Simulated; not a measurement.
**Run report: Be62YC32, geometry relaxation (part 1 of 3)**

System: Be62YC32 (defect cell, 95 atoms in the cell).
Method: DFT, PBEsol, PAW, plane waves.

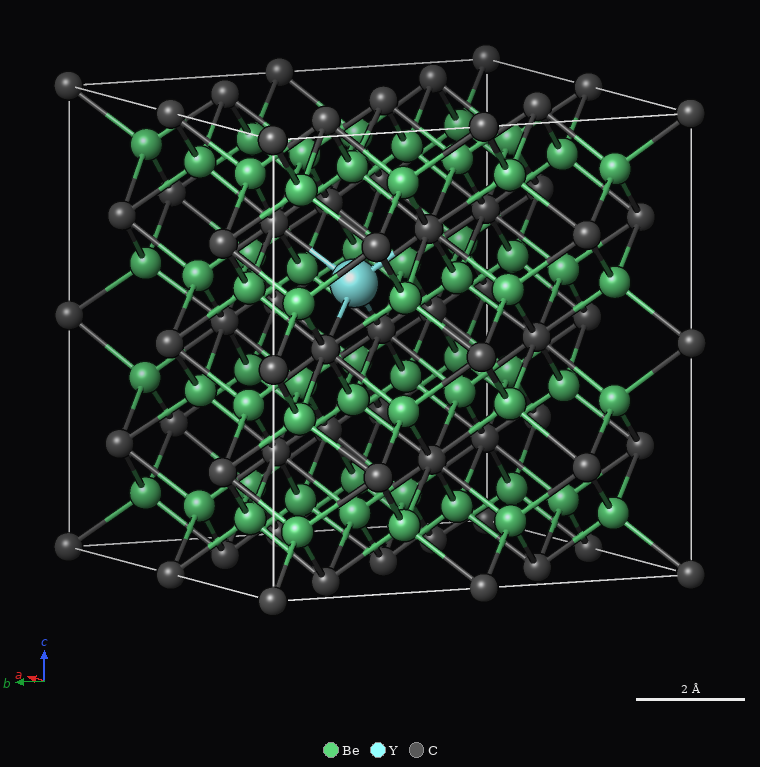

The starting structure (ball-and-stick view of the cell of the calculation, seen at an oblique angle).

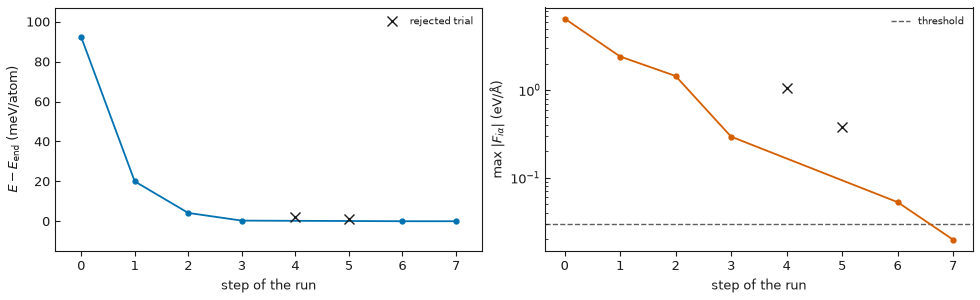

Progress of the relaxation, step by step (the first geometry is step 0 here and step 1 in the log).

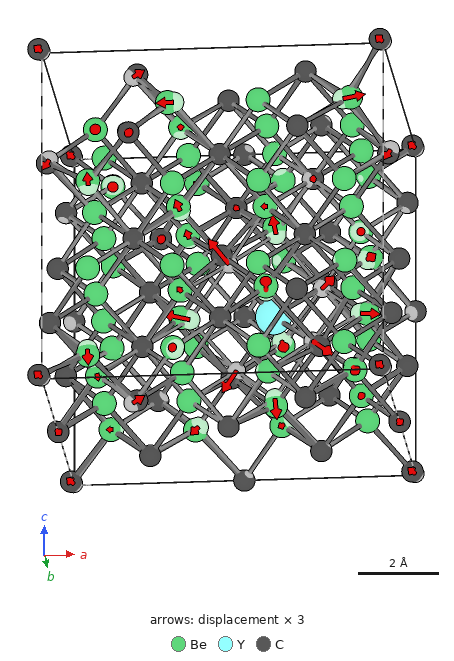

Start (faint) and end (solid) with the displacements as red arrows, magnified 3 times (ball-and-stick view of the cell of the calculation (origin shifted), seen at an oblique angle). The atom that moves furthest is C83 (0.30 Å). By element the largest moves are C 0.30 Å, Be 0.26 Å, Y 0.04 Å. The cell doesn't change. Among the contacts that change: Be40–C71 1.815 → 2.110 Å, Y63–C83 1.815 → 2.104 Å, Be26–C75 1.858 → 2.110 Å, Y63–C71 1.854 → 2.102 Å. Among the angles that change: C76–Be27–C84 108.2° → 124.5°, C64–Be23–C88 107.6° → 122.9°, C76–Be43–C88 110.3° → 123.6°. Over 7 geometry steps the energy falls by 92.4 meV per atom. Largest force component: 6.5 eV/Å at the start, 0.02 eV/Å at the end. The line search rejected the trial steps at points 4, 5 (counted from 0) and went back. (Atoms are counted from 1 in the order of the input.)

The input and output of the run follow.

Input
```yaml
crystal:
  lattice:
    - [8.621276, 0.000000, 0.000000]
    - [0.000000, 8.621276, 0.000000]
    - [0.000000, 0.000000, 8.621276]
  atoms:
    - { symbol: Be, position: [0.373607, 0.123663, 0.125053] }
    - { symbol: Be, position: [0.373308, 0.122995, 0.624561] }
    - { symbol: Be, position: [0.377328, 0.620784, 0.124585] }
    - { symbol: Be, position: [0.873080, 0.122031, 0.625931] }
    - { symbol: Be, position: [0.878548, 0.624601, 0.125175] }
    - { symbol: Be, position: [0.875953, 0.626192, 0.626863] }
    - { symbol: Be, position: [0.123594, 0.371889, 0.123170] }
    - { symbol: Be, position: [0.126451, 0.376217, 0.624821] }
    - { symbol: Be, position: [0.127598, 0.879674, 0.128438] }
    - { symbol: Be, position: [0.123350, 0.878454, 0.623972] }
    - { symbol: Be, position: [0.625606, 0.377216, 0.123233] }
    - { symbol: Be, position: [0.628847, 0.377661, 0.623857] }
    - { symbol: Be, position: [0.622921, 0.872747, 0.125837] }
    - { symbol: Be, position: [0.623523, 0.875733, 0.625107] }
    - { symbol: Be, position: [0.128137, 0.121089, 0.368921] }
    - { symbol: Be, position: [0.122819, 0.122535, 0.872510] }
    - { symbol: Be, position: [0.124230, 0.627492, 0.375150] }
    - { symbol: Be, position: [0.124237, 0.628719, 0.871878] }
    - { symbol: Be, position: [0.626591, 0.127613, 0.374779] }
    - { symbol: Be, position: [0.623674, 0.129622, 0.877780] }
    - { symbol: Be, position: [0.625443, 0.626756, 0.377395] }
    - { symbol: Be, position: [0.626395, 0.618847, 0.873851] }
    - { symbol: Be, position: [0.127083, 0.124922, 0.125256], spin: 0.048 }
    - { symbol: Be, position: [0.125091, 0.122123, 0.625938] }
    - { symbol: Be, position: [0.122044, 0.627814, 0.128141] }
    - { symbol: Be, position: [0.126814, 0.623203, 0.620649], spin: 0.048 }
    - { symbol: Be, position: [0.621949, 0.125130, 0.120357], spin: 0.048 }
    - { symbol: Be, position: [0.622500, 0.122444, 0.623771] }
    - { symbol: Be, position: [0.631230, 0.626665, 0.123673] }
    - { symbol: Be, position: [0.626329, 0.624779, 0.625391], spin: 0.048 }
    - { symbol: Be, position: [0.372947, 0.371249, 0.373632] }
    - { symbol: Be, position: [0.377757, 0.374680, 0.878895] }
    - { symbol: Be, position: [0.378035, 0.874421, 0.373258] }
    - { symbol: Be, position: [0.374236, 0.872479, 0.875508] }
    - { symbol: Be, position: [0.878075, 0.371842, 0.381938] }
    - { symbol: Be, position: [0.872476, 0.373194, 0.872804] }
    - { symbol: Be, position: [0.879340, 0.877382, 0.374275] }
    - { symbol: Be, position: [0.874341, 0.876443, 0.879702] }
    - { symbol: Be, position: [0.377442, 0.376514, 0.125319] }
    - { symbol: Be, position: [0.373185, 0.378069, 0.621332], spin: 0.048 }
    - { symbol: Be, position: [0.374466, 0.873034, 0.128105] }
    - { symbol: Be, position: [0.372175, 0.876302, 0.628129], spin: 0.048 }
    - { symbol: Be, position: [0.875675, 0.373173, 0.125194], spin: 0.048 }
    - { symbol: Be, position: [0.871723, 0.371002, 0.623137] }
    - { symbol: Be, position: [0.877273, 0.876850, 0.123926], spin: 0.048 }
    - { symbol: Be, position: [0.878574, 0.875940, 0.621930] }
    - { symbol: Be, position: [0.376228, 0.121053, 0.371933] }
    - { symbol: Be, position: [0.375482, 0.125322, 0.874465] }
    - { symbol: Be, position: [0.375888, 0.625646, 0.371270], spin: 0.048 }
    - { symbol: Be, position: [0.378903, 0.626102, 0.875733], spin: 0.048 }
    - { symbol: Be, position: [0.874194, 0.126785, 0.374410], spin: 0.048 }
    - { symbol: Be, position: [0.876887, 0.125158, 0.877844], spin: 0.048 }
    - { symbol: Be, position: [0.876534, 0.627928, 0.376364] }
    - { symbol: Be, position: [0.874434, 0.623295, 0.877174] }
    - { symbol: Be, position: [0.125882, 0.372815, 0.377064] }
    - { symbol: Be, position: [0.122010, 0.375517, 0.873939] }
    - { symbol: Be, position: [0.127183, 0.875634, 0.373164] }
    - { symbol: Be, position: [0.126490, 0.872245, 0.869011] }
    - { symbol: Be, position: [0.628564, 0.375882, 0.377830] }
    - { symbol: Be, position: [0.623967, 0.375484, 0.877072] }
    - { symbol: Be, position: [0.618132, 0.872678, 0.376165] }
    - { symbol: Be, position: [0.623310, 0.871501, 0.871514] }
    - { symbol: Y, position: [0.373557, 0.623799, 0.623649], spin: 0.048 }
    - { symbol: C, position: [0.000548, 0.001389, 0.999865], spin: 0.048 }
    - { symbol: C, position: [0.001866, 0.998607, 0.501579] }
    - { symbol: C, position: [0.996789, 0.498213, 0.000291] }
    - { symbol: C, position: [0.001667, 0.501234, 0.500645] }
    - { symbol: C, position: [0.498392, 0.002108, 0.998319] }
    - { symbol: C, position: [0.500641, 0.004004, 0.499947] }
    - { symbol: C, position: [0.494004, 0.495392, 0.998473] }
    - { symbol: C, position: [0.499013, 0.497953, 0.502475], spin: 0.048 }
    - { symbol: C, position: [0.249738, 0.246621, 0.000339] }
    - { symbol: C, position: [0.247906, 0.249350, 0.500630] }
    - { symbol: C, position: [0.245901, 0.754488, 0.999195] }
    - { symbol: C, position: [0.251223, 0.753566, 0.502407], spin: 0.048 }
    - { symbol: C, position: [0.750025, 0.251055, 0.001343], spin: 0.048 }
    - { symbol: C, position: [0.751070, 0.251360, 0.498863] }
    - { symbol: C, position: [0.750438, 0.748776, 0.996407] }
    - { symbol: C, position: [0.749138, 0.750135, 0.503958] }
    - { symbol: C, position: [0.252984, 0.998363, 0.249595] }
    - { symbol: C, position: [0.250696, 0.998319, 0.745477] }
    - { symbol: C, position: [0.249806, 0.498666, 0.248713] }
    - { symbol: C, position: [0.252060, 0.505942, 0.748881], spin: 0.048 }
    - { symbol: C, position: [0.750077, 0.001493, 0.252905], spin: 0.048 }
    - { symbol: C, position: [0.748850, 0.996204, 0.747623] }
    - { symbol: C, position: [0.747732, 0.503380, 0.254220] }
    - { symbol: C, position: [0.748921, 0.500700, 0.747436] }
    - { symbol: C, position: [0.995206, 0.253057, 0.247954], spin: 0.048 }
    - { symbol: C, position: [0.003760, 0.248265, 0.750428] }
    - { symbol: C, position: [0.999051, 0.749226, 0.254123] }
    - { symbol: C, position: [0.002494, 0.752315, 0.753371] }
    - { symbol: C, position: [0.498167, 0.249688, 0.252135] }
    - { symbol: C, position: [0.501251, 0.247108, 0.747980] }
    - { symbol: C, position: [0.503981, 0.747273, 0.250683] }
    - { symbol: C, position: [0.501929, 0.752320, 0.747120], spin: 0.048 }
  symmetry: { detect: false }
kpoints:
  mp_grid: { grid: [1, 1, 1], shift: [0.25, 0.25, 0.25] }
hamiltonian:
  xc: pbesol
magnetization:
  spin_polarized: true
scf:
  occupations: { method: fermi_dirac, width: 0.01 }
relax:
  f_tol: 0.03
  max_steps: 80
  escape_saddle: false
  adjacent_minimum: "off"
output:
  forces: true
  eigenvalues: true
  populations: true
```

Launch command:
```bash
dft run in.yaml --threads 8 --pin off --max-ram 13300MiB --runs-dir r --events-out ev --progress --plain
```

The program's output
```
Pseudopotentials: kind: paw
Functional definition: PBEsol
  exchange = pbesol_x
  correlation = pbesol_c
Crystal: 95 atoms, lattice volume = 640.788 Å³
Basis set: ecut = 420 eV, 12533 PW (Γ), exchange–correlation on 120×120×120 points (8 copies of the dense FFT grid, shifted against one another)
Bands: 228, of which v1, the nominal top of the filled ones, is band 132 counted from 1 (131 counted from 0)
Symmetry: 1 space group operations
k-points: 1
Non-local potential: Be, projectors of the file, l = 0: 2, l = 1: 2, l = 2: 1
Non-local potential: Y, projectors of the file, l = 0: 3, l = 1: 2, l = 2: 2, l = 3: 1
Non-local potential: C, projectors of the file, l = 0: 2, l = 1: 2, l = 2: 1
PAW form: soft (Blöchl's): semilocal exchange-correlation on the pseudo side does not see the compensation charge
PAW frozen core: Be, regenerated for the run's functional, and the local potential with it (the file was generated under x = pbe(κ = 0.804, μ = 0.2195149727645171), c = pbe(β = 0.06672455060314922))
PAW frozen core: Y, regenerated for the run's functional, and the local potential with it (the file was generated under x = pbe(κ = 0.804, μ = 0.2195149727645171), c = pbe(β = 0.06672455060314922))
PAW frozen core: C, regenerated for the run's functional, and the local potential with it (the file was generated under x = pbe(κ = 0.804, μ = 0.2195149727645171), c = pbe(β = 0.06672455060314922))
PAW one-centre angular grid: Be, 110 points (default); XC on 64 Gauss nodes
PAW one-centre angular grid: Y, 590 points (default); XC on 64 Gauss nodes
PAW one-centre angular grid: C, 110 points (default); XC on 64 Gauss nodes
Initial density: superposition of atomic densities (chi_scale 0.1, normalization cell, long waves kept (reshape's long-wave potential 0.28 eV rms))
Starting moments: Σ|m| = 1.008 μB on 21 of 95 sites
Initial wavefunctions: pseudopotential atomic-orbital guess
Functional: x = pbesol(κ = 0.804, μ = 0.12345679012345678), c = pbesol(β = 0.046)
SCF iter   1: F=—  HF=-17331.968095 eV  |F-HF|=—  |Δ(HF+E_count)|=         —  Δρ=5.21e-2 (↑5.19e-2 ↓5.21e-2)  dr2=1.22e2  dr2_m=6.70e-2  M=0.822 μB ∫|m|=0.851 μB  β_m=0.30  ethr=3.10e-3  ⟨swp⟩=7.0  Hψ=2608  notcnv=0  defer=124
preconditioner: auto → Resta (q_TF=auto, 2.352 Å⁻¹)  ε∞=4.1  [insulator: Δε(μ)=0.047 eV  Ē_g=13.234 eV  σ=0.010 eV  W_gap=0.82  n_scr=146 (ndim 8)  ℏωp=23.4 eV  f_vac=0.000  D(μ)=16.20/eV (n_scr^D=92)  ε∞_Penn≈4.1]
spin=Collinear: Resta preconditioning applied to the charge; magnetization (m = ρ↑ − ρ↓) channel mixes plain (no charge-response kernel on spin).
SCF iter   2: F=—  HF=-17308.441218 eV  |F-HF|=—  |Δ(HF+E_count)|=    2.35e1  Δρ=3.04e-2 (↑3.04e-2 ↓3.02e-2)  dr2=3.98e1  dr2_m=3.22e-2  M=0.952 μB ∫|m|=0.963 μB  β_m=0.30  ethr=3.10e-3  ⟨swp⟩=3.0  Hψ=782  notcnv=0  defer=182
SCF iter   3: F=—  HF=-17297.885220 eV  |F-HF|=—  |Δ(HF+E_count)|=    1.06e1  Δρ=1.17e-2 (↑1.08e-2 ↓1.17e-2)  dr2=2.79e0  dr2_m=2.31e-2  M=0.975 μB ∫|m|=0.999 μB  β_m=0.30  ethr=3.10e-3  ⟨swp⟩=3.0  Hψ=558  notcnv=0  defer=182
SCF iter   4: F=—  HF=-17297.561235 eV  |F-HF|=—  |Δ(HF+E_count)|=   3.24e-1  Δρ=8.23e-3 (↑8.03e-3 ↓8.23e-3)  dr2=1.35e0  dr2_m=5.35e-3  M=0.999 μB ∫|m|=1.018 μB  β_m=0.30  ethr=1.06e-3  ⟨swp⟩=1.0  Hψ=526  notcnv=0  defer=182
SCF iter   5: F=—  HF=-17297.369267 eV  |F-HF|=—  |Δ(HF+E_count)|=   1.92e-1  Δρ=6.06e-3 (↑2.13e-3 ↓6.06e-3)  dr2=7.69e-1  dr2_m=3.22e-2  M=0.947 μB ∫|m|=0.988 μB  β_m=0.30  ethr=5.14e-4  ⟨swp⟩=3.0  Hψ=546  notcnv=0  defer=182
SCF iter   6: F=—  HF=-17297.276370 eV  |F-HF|=—  |Δ(HF+E_count)|=   9.29e-2  Δρ=1.84e-3 (↑9.31e-4 ↓1.84e-3)  dr2=5.50e-2  dr2_m=3.02e-3  M=0.999 μB ∫|m|=1.026 μB  β_m=0.30  ethr=2.92e-4  ⟨swp⟩=2.0  Hψ=480  notcnv=0  defer=182
SCF iter   7: F=—  HF=-17297.275997 eV  |F-HF|=—  |Δ(HF+E_count)|=   3.73e-4  Δρ=1.66e-3 (↑6.48e-4 ↓1.66e-3)  dr2=3.30e-2  dr2_m=4.42e-3  M=1.000 μB ∫|m|=1.033 μB  β_m=0.30  ethr=2.09e-5  ⟨swp⟩=2.0  Hψ=505  notcnv=0  defer=182
SCF iter   8: F=—  HF=-17297.275261 eV  |F-HF|=—  |Δ(HF+E_count)|=   7.35e-4  Δρ=5.99e-4 (↑4.84e-4 ↓5.99e-4)  dr2=5.43e-3  dr2_m=4.83e-4  M=1.000 μB ∫|m|=1.036 μB  β_m=0.30  ethr=1.25e-5  ⟨swp⟩=2.0  Hψ=476  notcnv=0  defer=182
SCF iter   9: F=—  HF=-17297.275474 eV  |F-HF|=—  |Δ(HF+E_count)|=   2.13e-4  Δρ=2.89e-4 (↑2.89e-4 ↓2.70e-4)  dr2=4.59e-4  dr2_m=3.61e-4  M=1.000 μB ∫|m|=1.040 μB  β_m=0.30  ethr=2.06e-6  ⟨swp⟩=2.0  Hψ=497  notcnv=0  defer=182
Mixer restart at iter 9: flushing history
spin-set hold released at iteration 9 (site moments contracting): the magnetisation degrees of freedom join the quasi-Newton model from the next iteration; the mixer history was flushed
SCF iter  10: F=—  HF=-17297.275656 eV  |F-HF|=—  |Δ(HF+E_count)|=   1.82e-4  Δρ=3.13e-4 (↑2.11e-4 ↓3.13e-4)  dr2=3.36e-4  dr2_m=3.43e-4  M=1.000 μB ∫|m|=1.045 μB  β_m=0.65  ethr=1.74e-7  ⟨swp⟩=2.5  Hψ=502  notcnv=0  defer=182
SCF iter  11: F=—  HF=-17297.275943 eV  |F-HF|=—  |Δ(HF+E_count)|=   2.87e-4  Δρ=1.78e-4 (↑1.17e-4 ↓1.78e-4)  dr2=7.74e-5  dr2_m=1.09e-4  M=1.000 μB ∫|m|=1.051 μB  β_m=0.82  ethr=1.28e-7  ⟨swp⟩=2.0  Hψ=491  notcnv=0  defer=182
SCF iter  12: F=—  HF=-17297.276133 eV  |F-HF|=—  |Δ(HF+E_count)|=   1.90e-4  Δρ=2.68e-4 (↑3.39e-5 ↓2.68e-4)  dr2=8.51e-4  dr2_m=1.08e-4  M=1.000 μB ∫|m|=1.059 μB  β_m=0.55  ethr=8.56e-9  ⟨swp⟩=14.0  Hψ=3183  notcnv=0  recentre
SCF iter  13: F=—  HF=-17297.276082 eV  |F-HF|=—  |Δ(HF+E_count)|=   5.14e-5  Δρ=8.05e-5 (↑3.08e-5 ↓8.05e-5)  dr2=4.18e-5  dr2_m=1.49e-5  M=1.000 μB ∫|m|=1.059 μB  β_m=0.60  ethr=2.94e-8  ⟨swp⟩=2.0  Hψ=485  notcnv=0
SCF iter  14: F=—  HF=-17297.276090 eV  |F-HF|=—  |Δ(HF+E_count)|=   7.90e-6  Δρ=1.56e-5 (↑1.07e-5 ↓1.56e-5)  dr2=2.88e-6  dr2_m=5.10e-7  M=1.000 μB ∫|m|=1.061 μB  β_m=0.72  ethr=8.56e-9  ⟨swp⟩=6.0  Hψ=1706  notcnv=0
SCF iter  15: F=-17297.276090 eV  HF=-17297.276090 eV  |F-HF|=3.72e-8  |Δ(HF+E_count)|=   1.47e-7  Δρ=2.54e-6 (↑2.04e-6 ↓2.54e-6)  dr2=8.42e-8  dr2_m=1.64e-8  M=1.000 μB ∫|m|=1.061 μB  ethr=1.10e-9  ⟨swp⟩=2.0  Hψ=723  notcnv=0
SCF 1 converged in 15 iterations: F = -17297.276090 eV  dr2 = 8.42e-8
  greatest PAW one-centre occupation: 0.995 electrons in one spin orbital (limit 2), on the Y atom at site 62 (counted from 0), in its partial waves of l = 0
relax step   1: F+E_penalty+E_count = -17297.27609004 eV  Δ(F+E_penalty+E_count) = +0.000e0 eV  max|allowed force component| = 6.548e0 eV/Å  Δτ_max = 0.0000 Å  (15 SCF iters, dr2 threshold 2.25e-5 eV, accepted)
Initial density: handed on by an earlier stage of this run
Starting moments: Σ|m| = 1.008 μB on 21 of 95 sites; this step starts from the density that it was given
Initial wavefunctions: those handed on with the density
iter 1 solved again at ethr=1.37e-3 eV; its pass at ethr=3.10e-3 eV (dr2=3.60e0 eV) is discarded
SCF iter   1: F=—  HF=-17305.060109 eV  |F-HF|=—  |Δ(HF+E_count)|=         —  Δρ=8.11e-3 (↑7.45e-3 ↓8.11e-3)  dr2=3.61e0  dr2_m=1.01e-2  M=0.989 μB ∫|m|=1.053 μB  β_m=0.30  ethr=1.37e-3  ⟨swp⟩=1.0  Hψ=1810  notcnv=0  defer=170
preconditioner: auto → Kerker (q_TF=auto, 2.352 Å⁻¹)  [metal: Δε(μ)=0.012 eV  Ē_g=13.123 eV  σ=0.010 eV  W_gap=0.30  n_scr=146 (ndim 8)  ℏωp=23.7 eV  f_vac=0.000  D(μ)=45.98/eV (n_scr^D=484)]
spin=Collinear: Kerker preconditioning applied to the charge; magnetization (m = ρ↑ − ρ↓) channel mixes plain (no charge-response kernel on spin).
SCF iter   2: F=—  HF=-17304.628654 eV  |F-HF|=—  |Δ(HF+E_count)|=   4.31e-1  Δρ=5.60e-3 (↑5.19e-3 ↓5.60e-3)  dr2=1.94e0  dr2_m=4.76e-3  M=0.991 μB ∫|m|=1.052 μB  β_m=0.65  ethr=1.37e-3  ⟨swp⟩=2.0  Hψ=284  notcnv=0  defer=170
```

The PBEsol relaxation behind this (95 atoms in its input) needed 88 s of wall time on 8 threads of AMD EPYC 7R13. The host was shared, and the program was a development build.
